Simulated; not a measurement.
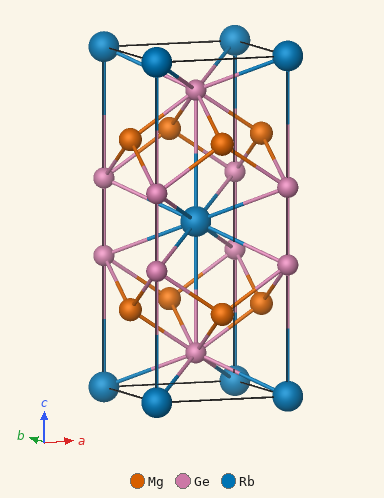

Shown here is a ball-and-stick view of the crystal, taken slightly off an axis. Thin lines show the conventional unit cell, with boundary atoms drawn in all their periodic places. Cell: a = 4.70 Å, b = 4.70 Å, c = 11.41 Å, α = 90.00°, β = 90.00°, γ = 90.00°.

The geometry is that of a generated cell, made by putting these elements into a known structure type (the compound may or may not exist in this form), without relaxation. A calculation with the program used it as input.

Q: What can be read from this drawing?

A: The material is RbMg₂Ge₂. Its lattice is body-centred tetragonal, its space group I4/mmm (No. 139). Among the common structure types it is ThCr₂Si₂ type. Atoms per cell: 10 (2 Rb, 4 Mg, 4 Ge).

Level of theory and settings: unnamed code, DFT, PAW plane waves, PBE, spin-orbit, a 420 eV plane-wave basis, k-points about 0.21 Å⁻¹ apart, Fermi-Dirac smearing of 0.019 eV, no moments seeded, so the run stays non-magnetic, spinor wavefunctions.

Q: Is it conducting or gapped at this level?

A: A metal: bands cross the Fermi level.

Q: State the Bader charges by element.

A: Rb +0.65 e; Mg +1.35 e; Ge -1.68 e.

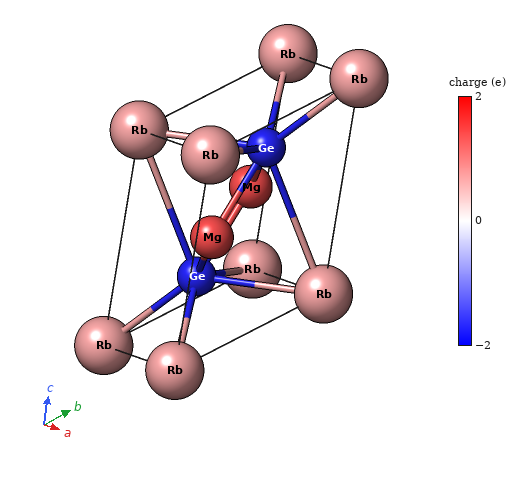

The atoms coloured by those charges. The run's cell of 5 atoms is drawn, so axes and origin can differ from the first picture.

Q: Is the structure relaxed at this level of theory?

A: No. The largest force is 0.15 eV/Å, on Ge. The pressure is 0.8 GPa. The stress isn't hydrostatic: its largest component is 1.5 GPa.

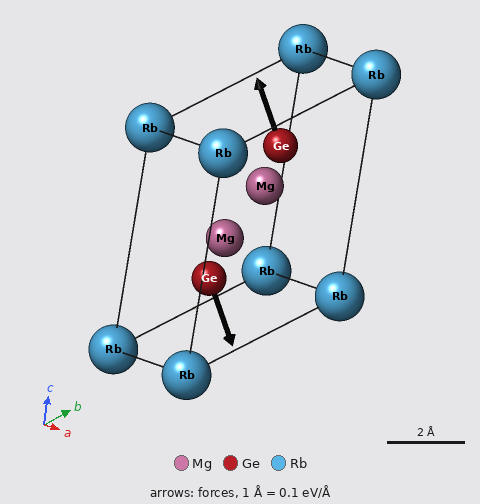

The forces as arrows. The run's cell of 5 atoms is drawn, so axes and origin can differ from the first picture.

The run behind this (5 atoms in its input) took 90 s of wall time on 2 threads (processor not recorded). The program was a development build.
